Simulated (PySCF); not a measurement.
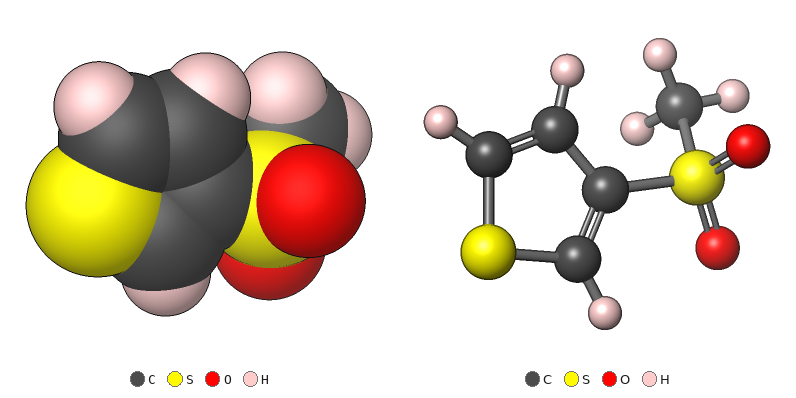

The same structure drawn twice, from different directions.

Geometry: an image of a reaction path computed with GFN2-xTB, not a minimum.

Q: Which formula does it have?

A: C₅H₆O₂S₂, 15 atoms: 5 carbon, 6 hydrogen, 2 oxygen and 2 sulfur.

Q: Does it have rings?

A: Independent rings (smallest set): 1 of 5 members, 1 of them aromatic.

Q: Count the bonded pairs by element.

A: 6 C–H, 4 C–S, 3 C–C, 2 O–S.

Q: Give a SMILES string for it.

A: CS(=O)(=O)c1ccsc1

The PBE0/pcSseg-1 NMR shielding run behind this (15 atoms in its input) took 55 s (wall time) on one thread of Arm Neoverse N1, with a peak memory of 0.92 GiB. The host was shared with other jobs.
